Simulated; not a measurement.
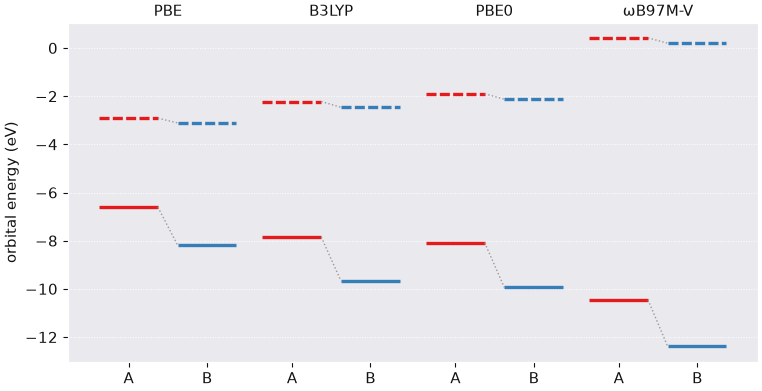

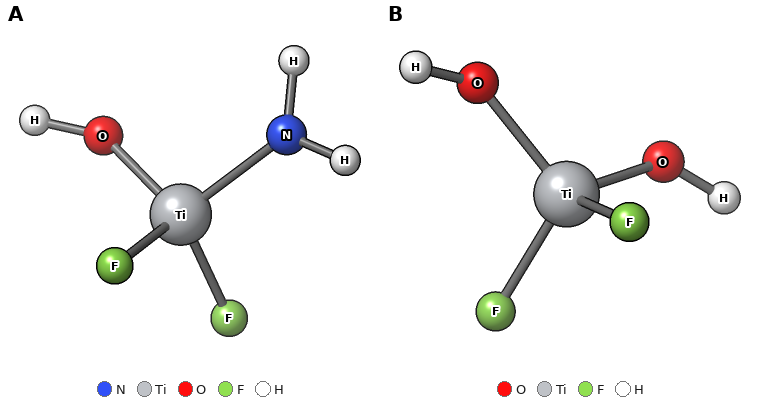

One change: A, TiNH₃OF₂ (SMILES [NH2][Ti]([OH])([F])[F]), becomes B, TiH₂O₂F₂ (SMILES [OH][Ti]([OH])([F])[F]). NH₂ on Ti is replaced by OH. HOMO (solid) and LUMO (dashed) computed in def2-TZVPP at PBE0-D4/def2-TZVP geometries, both minima by their frequencies, gas phase. Empty levels above zero depend strongly on the basis.

### What does the change do to HOMO and LUMO?

PBE: the HOMO falls by 1.57 eV, the LUMO falls by 0.20 eV, and the separation goes from 3.69 to 5.07 eV. B3LYP: the HOMO falls by 1.82 eV, the LUMO falls by 0.24 eV, and the separation goes from 5.63 to 7.20 eV. PBE0: the HOMO falls by 1.85 eV, the LUMO falls by 0.23 eV, and the separation goes from 6.18 to 7.81 eV. ωB97M-V: the HOMO falls by 1.93 eV, the LUMO falls by 0.22 eV, and the separation goes from 10.88 to 12.59 eV.

### Do the functionals agree on the effect?

They agree on the direction for both levels; the HOMO shift lies between −1.93 and −1.57 eV and the LUMO shift between −0.24 and −0.20 eV, while the separations themselves differ by up to 7.5 eV between functionals.
